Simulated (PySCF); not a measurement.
## Electronic structure of C3H5As in real space

Input

```
{"job": {"kind": "uv", "xc": "wB97X-D", "basis": "def2-SVPD", "nstates": 8, "ntriplets": 3}, "charge": 0, "multiplicity": 1}
C     -1.833691    -0.135216    -0.719505
C     -0.840914    -0.397558    -0.102100
C      0.371716    -0.671800     0.621625
As     1.746141     0.763046     0.389409
H     -2.713879     0.072062    -1.251369
H      0.159335    -0.767503     1.692450
H      0.808424    -1.617285     0.280634
H      1.545147     0.873284    -1.093473
H      0.771283     1.886962     0.584389
```

Launched as:

```sh
OMP_NUM_THREADS=1 python probes_run.py task.json out
```

Geometry: GFN2-xTB.

Method: wB97X-D/def2-SVPD, SCF density, gas phase (PySCF 2.14.0).

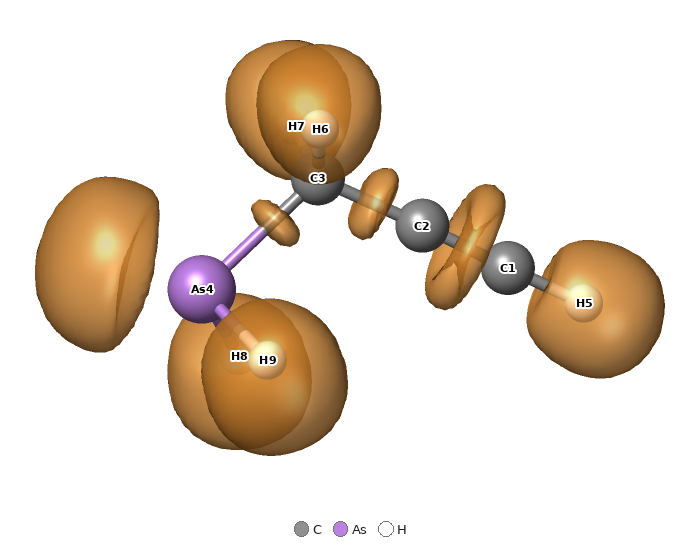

Figure 1. Isosurface of the electron localisation function at 0.85 (orange), seen at a tilt. Core shells and regions of very low density are left out.

Describe the localisation domains.

Answer. The ELF exceeds this value in one region between bonded As–C atoms (shared pairs), two regions between bonded C–C atoms (shared pairs), five regions around hydrogen nuclei and one lobe on As, pointing away from the bonds (lone pairs).


C–C (1.20 Å): the ELF peaks at about 0.80 between the atoms: a short, multiple covalent bond. C–As (2.00 Å): the ELF peaks at about 0.95 between the atoms (a shared electron pair).

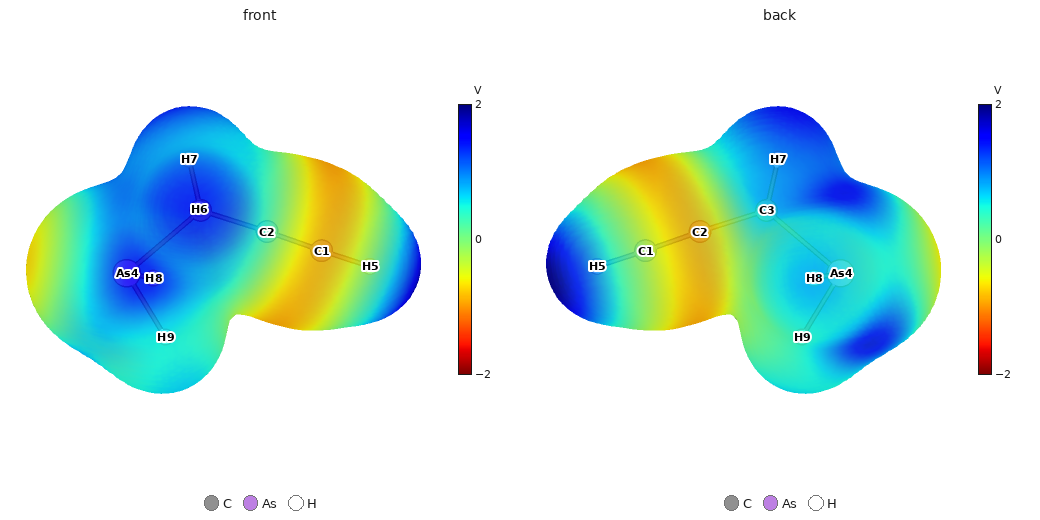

Figure 2. The electrostatic potential painted on the density surface at 0.004 e/bohr³, seen from the front and from behind; red is negative and blue positive.

Where is the surface potential most negative and most positive?

Answer. The most negative region (about −0.9 V) lies over C1 and C2, the most positive (about +1.9 V) over H5.

How polar is the molecule by this calculation?

Answer. Its dipole moment is 0.30 D.

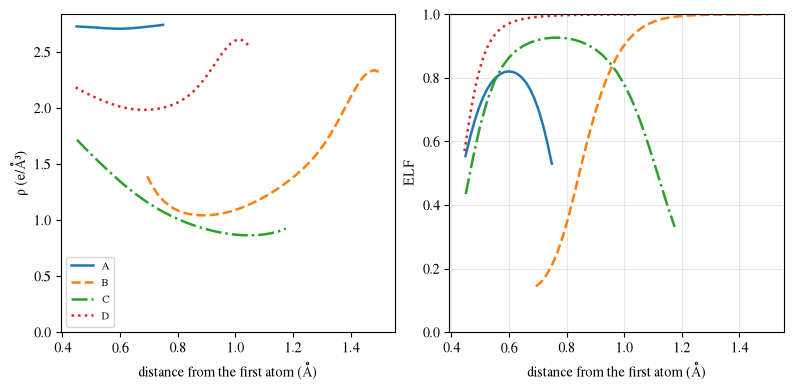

Figure 3. Total electron density and ELF along straight lines between neighbouring atoms. The curves leave out the atomic cores.

Which curve belongs to which contact (As–H, C–As, C–C and C–H)? The first atom named is at distance zero.

Answer. Curve A: C–C (1.20 Å): ρ is about 2.7 e/Å³ halfway; the ELF peaks at about 0.80 between the atoms; a short, multiple covalent bond. Curve B: As–H (1.50 Å): the density is about 1.2 e/Å³ at the midpoint; the ELF climbs to about 1 towards the hydrogen, as it does in any bond to H. Curve C: C–As (2.00 Å): the density is about 0.87 e/Å³ at the midpoint; the ELF peaks at about 0.95 between the atoms; localised, covalent bonding. Curve D: C–H (1.05 Å): the density is about 2.1 e/Å³ at the midpoint; the ELF climbs to about 1 towards the hydrogen: a covalent bond by its length.

Cost: the TDDFT wB97X-D/def2-SVPD run behind this (9 atoms in its input) needed 29 s of wall time on one thread of Arm Neoverse N1, with a peak memory of 0.55 GiB. The host was shared with other jobs, which can slow a run.
